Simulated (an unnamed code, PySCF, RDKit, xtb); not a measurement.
**Which structure has the formula LiMgHSeO2?**

Only the formula LiMgHSeO2 is given. Aim: find the structure of lowest free energy at 400 K, then its properties.

Plan: many cheap relaxations first (GFN2-xTB), then density-functional screening, relaxation at B3LYP-D3(BJ)/6-311G**, vibrations and a final energy. The numbers are computed, not measured.

7 further runs of the same task are left out: 7 set aside as unsound or not needed.

## Step 1: Drawing up candidates

A program enumerates the bonding patterns with one Lewis structure each (two rings at most, one unusual centre or charged pair), with their diastereomers. O–O, O–halogen and N–halogen bonds and N–N–N chains are not drawn. That gives 51 candidates.

c029 [Li][Se][O][Mg][OH]; c057 [Li][O][MgH-][O+]=[Se]; c078 [Li][Mg-]([OH])[O+]=[Se]; c082 [Li][OH+][Mg-]1[O][Se]1; c087 [Li][O][Mg][Se]O; c094 O[Se@+]1[Li-][O][Mg]1; c123 [Li][O][Se@](=O)[MgH]; c127 [Li][Mg][Se@](=O)O; c129 [Li][O][Mg-]1[O][SeH+]1; c140 [Li][Mg][SeH](=O)=O; c156 [Li][O][Mg-]1[OH+][Se]1; c160 [Li][O][Se@+]1[O][MgH-]1; c205 [Li-]1[O][Se][Mg][OH+]1; c230 [Li][O+]1[MgH-][O][Se]1; c240 [Li][Mg-]1[O][Se@+]1O; c241 [MgH][O][Li-][O+]=[Se]; c253 [Li][O+]1[Se][Mg-]1[OH]; c279 [SeH][O+]1[Li-][O][Mg]1; c293 [Li][O][Mg][SeH]=O; c323 [Li][Mg][O][Se]O; c330 [Li][Mg][O][SeH]=O; c338 [Li][O][MgH-][Se+]=O; c354 [LiH-][Se+]1[O][Mg][O]1; c381 [Li][O][Se][O][MgH]; c384 [Li][O][Mg][O][SeH]; c387 [LiH-][O+]1[Mg][O][Se]1; c409 [OH][Mg][Se@+]1[Li-][O]1; c411 [Li-]1[OH+][Mg][O][Se]1; c412 O=[Se+][Li-][Mg][OH]; c472 [Li][O][Se][Mg][OH]; c478 [Li][Se@]1(O)[O][Mg]1; c517 [Li][Se](=O)(=O)[MgH]; c538 [MgH][O+]1[Li-][O][Se]1; c542 [Li-]1[O][Mg][Se][OH+]1; c550 O[Se][O+]1[Li-][Mg]1; c585 [Li][Se@](=O)[Mg][OH]; c648 [Li-]1[O][Mg][O][SeH+]1; c663 [Li][O][Se@@H]1[O][Mg]1; c671 O=[Se+][Li-][O][MgH]; c717 [Li][Mg-]([OH])[Se+]=O; and 11 more.

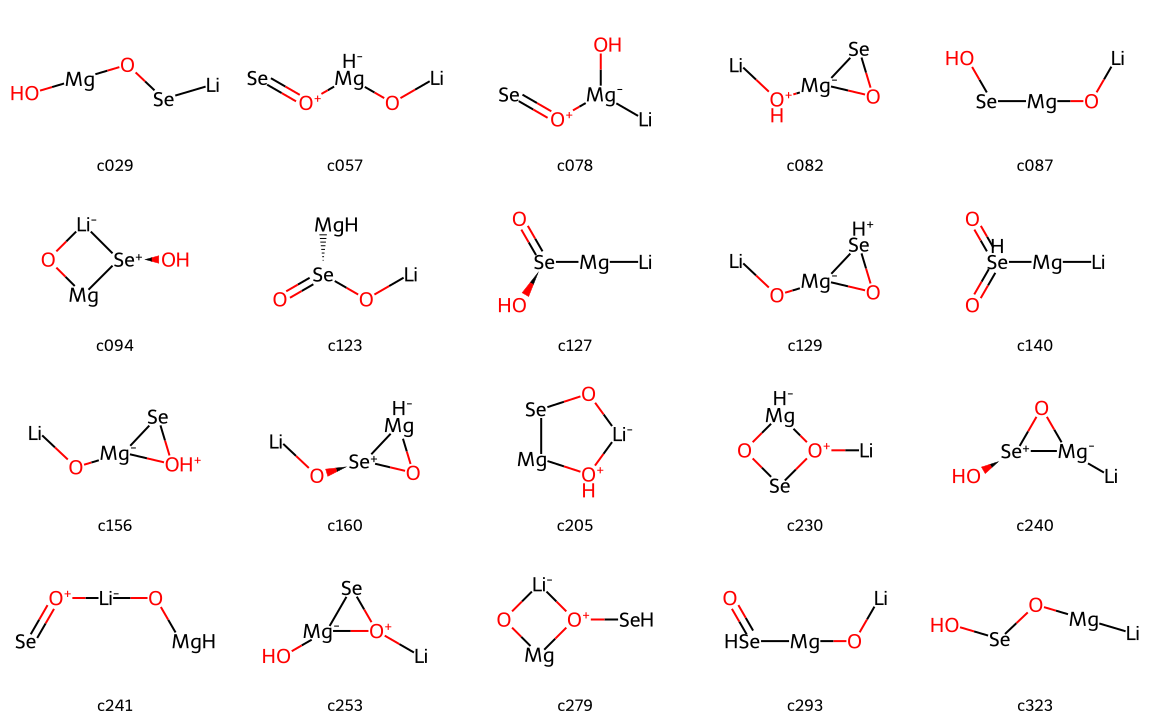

Structural formulas of the candidates (the first 20).

Candidates are built by distance geometry, with a force field where one applies, in up to four conformers (letters a to d). 16 starts with atoms placed at random are added, to find patterns that the rules miss.

## Step 2: First filter: tight binding

All 75 starts are relaxed the same way. One of them, c734 (atoms placed at random), in full:

File start.xyz:

```xyz
6
c734
Li    -0.692960     1.232770    -0.164660
Mg     0.266540    -1.466420    -0.397160
O     -0.434810    -0.462580     1.187940
O      0.483200     0.839280     1.661830
Se     1.789580    -0.297010     0.956960
H     -0.625290     0.641420    -1.879840
```

Run with:

```console
$ xtb start.xyz --gfn 2 --opt
```

Output (excerpt; [...] marks lines left out):

```text
* xtb version 6.7.1
[...]
          :  # basis functions                  33          :
[...]
          :  # electrons                        22          :
[...]
          :  Hamiltonian                  GFN2-xTB          :
[...]
          :  net charge                          0          :
          :  unpaired electrons                  0          :
[...]
   *** convergence criteria satisfied after 20 iterations ***
[...]
   *** GEOMETRY OPTIMIZATION CONVERGED AFTER 58 ITERATIONS ***
[...]
   *** convergence criteria satisfied after 3 iterations ***
[...]
         ::                     SUMMARY                     ::
         :::::::::::::::::::::::::::::::::::::::::::::::::::::
         :: total energy             -12.667781141778 Eh    ::
         :: gradient norm              0.000366237449 Eh/a0 ::
         :: HOMO-LUMO gap              1.905236222053 eV    ::
         ::.................................................::
         :: SCC energy               -12.691391246993 Eh    ::
         :: -> isotropic ES            0.121094546218 Eh    ::
         :: -> anisotropic ES         -0.004053760279 Eh    ::
         :: -> anisotropic XC         -0.001200894336 Eh    ::
         :: -> dispersion             -0.004013363267 Eh    ::
         :: repulsion energy           0.023610105215 Eh    ::
         :: add. restraining           0.000000000000 Eh    ::
         :: total charge               0.000000000000 e     ::
         :::::::::::::::::::::::::::::::::::::::::::::::::::::
[...]
        11        2.0000           -0.3514623              -9.5638 (HOMO)
        12                         -0.2814461              -7.6585 (LUMO)
[...]
          | TOTAL ENERGY              -12.667781141778 Eh   |
          | GRADIENT NORM               0.000366237449 Eh/α |
          | HOMO-LUMO GAP               1.905236222053 eV   |
           -------------------------------------------------
[...]
```

Hardware: 2 threads of AMD EPYC 9R45 (Zen 5), shared host.

## Step 3: Distinct minima at GFN2-xTB

72 of the 75 relaxations converged; 39 ended on a minimum already found. 33 distinct structures remain, the lowest 22 here:

| label | start | SMILES after | spin | energy (kcal/mol) | note |
| --- | --- | --- | --- | --- | --- |
| c409a | drawn | [Li]1[O][Se][Mg][OH]1 ‡ | singlet | 0.0 | bonds changed |
| c142 | random and drawn | [Li]1[OH][Mg]2[Se][O]12 ‡ | singlet | 4.0 |  |
| c230a | drawn | [Li]12[O]3[MgH]4[O]1[Se]234 ‡ | singlet | 9.2 | bonds changed |
| c751a | drawn | [Li]1[O]2[MgH]3[O][Se]123 ‡ | singlet | 10.8 | bonds changed |
| c376 | random and drawn | [OH]1[Mg][O]2[Se][Li]12 ‡ | singlet | 11.1 |  |
| c538a | drawn | [O]1[Li]2[O]3[MgH][Se]123 ‡ | singlet | 12.4 | bonds changed |
| c387a | drawn | [LiH]1[O]2[Mg]3[O][Se]123 ‡ | singlet | 16.2 | bonds changed |
| c809a | drawn | [OH][Mg]1[O]2[Li][Se]21 ‡ | singlet | 18.1 | bonds changed |
| c253a | drawn | [OH][Mg]1[O]2[Li][Se]21 ‡ | singlet | 18.2 | bonds changed |
| c585a | drawn | [Li][O][Se][Mg][OH] | singlet | 21.3 | bonds changed |
| c472a | drawn | [Li][O][Se][Mg][OH] | singlet | 21.4 |  |
| c736 | random and drawn | [Li]1[O][Mg][Se][OH]1 ‡ | singlet | 23.4 |  |
| c087a | drawn | [Li][O][Mg]1[OH][Se]1 ‡ | singlet | 28.2 | bonds changed |
| c914 | random | [Li]1[O][Mg]2[Se][O][H]12 ‡ | singlet | 28.4 |  |
| c496 | random | [MgH][O]1[Li]2[O][Se]21 ‡ | singlet | 28.7 | H-bridged |
| c803a | drawn | [Mg][O]1[Li][OH][Se]1 ‡ | singlet | 32.4 | bonds changed |
| c663a | drawn | [Li]1[O][SeH][O][Mg]1 ‡ | singlet | 33.1 | bonds changed |
| c350 | random and drawn | [Li]1[O][Mg][SeH][O]1 ‡ | singlet | 35.3 |  |
| c676 | random | [SeH][Mg]1[O][Li][O]1 ‡ | singlet | 36.9 |  |
| c890a | drawn | [Li]1[O][Mg][O][SeH]1 ‡ | singlet | 38.1 | bonds changed |
| c090 | random | [SeH][O]1[Li][O][Mg]1 ‡ | singlet | 38.3 |  |
| c240a | drawn | [Li][O]1[Mg][OH][Se]1 ‡ | singlet | 40.0 | bonds changed |

‡ marks the bonded skeleton alone, with all bonds drawn single: no Lewis structure was assigned that passes a check against the bond lengths.

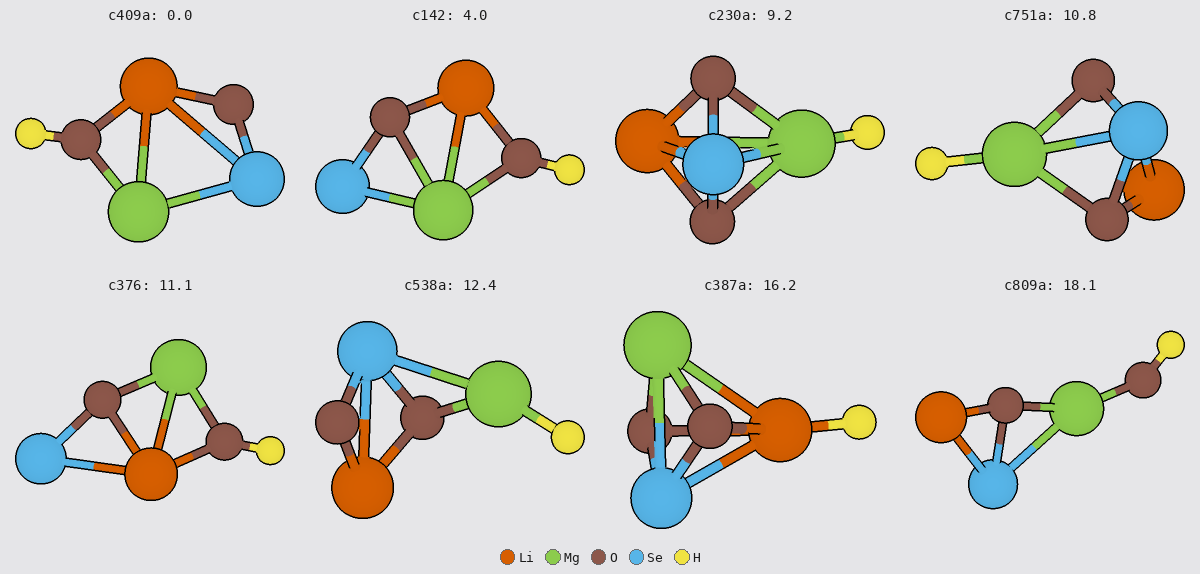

The 8 lowest minima that did not fall apart, with their GFN2-xTB energies in kcal/mol.

## Step 4: Screening with a density functional

A choice of the minima (the low ones first, few conformers of a pattern, up to a cap) and the lowest that fell apart get a single point at r2SCAN-D4/def2-SVP on the tight-binding geometry, and one at HF/STO-3G for comparison. The lowest singlets are also tried as triplets at the same geometry (label ending in t). Within 40 kcal/mol but not screened, among others: c663a, c350, c676, c890a, c090, c240a. The first, c409a:

File input.yaml:

```yaml
crystal:
  periodic: [false, false, false]
  atoms:
    - {symbol: Li, position_ang: [-2.025971, 1.084261, 0.156895]}
    - {symbol: Mg, position_ang: [-1.356977, -1.500650, -0.065519]}
    - {symbol: O, position_ang: [-1.796802, -0.270042, 1.245022]}
    - {symbol: O, position_ang: [-1.941490, 1.080667, -1.486330]}
    - {symbol: Se, position_ang: [-1.313063, -0.384784, -2.152439]}
    - {symbol: H, position_ang: [-1.876153, -0.347580, 2.196977]}
basis:
  gaussian: {orbitals: def2-SVP}
hamiltonian: {xc: {name: r2SCAN}, dispersion: d4}
scf: {lower_state_search: "off"}
```

Run with:

```console
$ dft run input.yaml --threads 2 --pin off --max-ram 4350MiB --events-out events.jsonl --progress --plain --runs-dir runs
```

Output (excerpt; [...] marks lines left out):

```text
Warning: RAYON_NUM_THREADS=2 ignored (pool sized by the plan → 2); use --threads N
Functional definition: r2SCAN
  name "r2SCAN"
[...]
1005 factors; their error is unknown
[...]
mean field -75095.46022188 eV, -2759.7072616229 hartree, gradient 9.7e-7 eV, S^2 0.000000; 0 other end points of the search recorded, 0 dependent functions left out
reference -75095.46024705 eV, -2759.7072625479 hartree; 33, 33 occupied and 59, 59 virtual orbitals, 1005 factors
Total energy: -75095.48808398 eV, -2759.7082855361 hartree
Checks for a lower state left out: stability, starts, cluster_reference, orbital_swaps, neighbouring_geometries, increment
```

Run time: 0.68 s. Hardware: 2 threads of AMD EPYC 9R45 (Zen 5), shared host.

Relative energies in kcal/mol, each column from its lowest structure that stays in one piece:

| label | SMILES | spin | GFN2-xTB | HF/STO-3G | r2SCAN-D4/def2-SVP |
| --- | --- | --- | --- | --- | --- |
| c809a | [OH][Mg]1[O]2[Li][Se]21 ‡ | singlet | 18.1 | 10.4 | 0.0 |
| c253a | [OH][Mg]1[O]2[Li][Se]21 ‡ | singlet | 18.2 | 11.4 | 0.8 |
| c142 | [Li]1[OH][Mg]2[Se][O]12 ‡ | singlet | 4.0 | 0.0 | 2.1 |
| c409a | [Li]1[O][Se][Mg][OH]1 ‡ | singlet | 0.0 | 16.7 | 16.2 |
| c376 | [OH]1[Mg][O]2[Se][Li]12 ‡ | singlet | 11.1 | 14.4 | 18.9 |
| c585a | [Li][O][Se][Mg][OH] | singlet | 21.3 | 49.6 | 27.4 |
| c472a | [Li][O][Se][Mg][OH] | singlet | 21.4 | 50.3 | 30.0 |
| c087a | [Li][O][Mg]1[OH][Se]1 ‡ | singlet | 28.2 | 29.0 | 31.6 |
| c142t | [Li]1[OH][Mg]2[Se][O]12 ‡ | triplet | – | – | 33.6 |
| c736 | [Li]1[O][Mg][Se][OH]1 ‡ | singlet | 23.4 | 21.2 | 37.8 |
| c809at | [OH][Mg]1[O]2[Li][Se]21 ‡ | triplet | – | – | 38.5 |
| c230a | [Li]12[O]3[MgH]4[O]1[Se]234 ‡ | singlet | 9.2 | 39.0 | 45.9 |
| c914 | [Li]1[O][Mg]2[Se][O][H]12 ‡ | singlet | 28.4 | 64.6 | 48.7 |
| c751a | [Li]1[O]2[MgH]3[O][Se]123 ‡ | singlet | 10.8 | 46.7 | 49.1 |
| c538a | [O]1[Li]2[O]3[MgH][Se]123 ‡ | singlet | 12.4 | 57.8 | 53.8 |
| c803a | [Mg][O]1[Li][OH][Se]1 ‡ | singlet | 32.4 | 73.9 | 69.0 |
| c496 | [MgH][O]1[Li]2[O][Se]21 ‡ | singlet | 28.7 | 152.5 | 80.2 |
| c387a | [LiH]1[O]2[Mg]3[O][Se]123 ‡ | singlet | 16.2 | 72.5 | 110.3 |

‡ marks the bonded skeleton alone, with all bonds drawn single: no Lewis structure was assigned that passes a check against the bond lengths.

Measured from c809a, GFN2-xTB misplaces c387a by 112 kcal/mol against r2SCAN-D4/def2-SVP, so minima dropped on its energies alone could hide the lowest isomer.

[end of part 1 of 3]
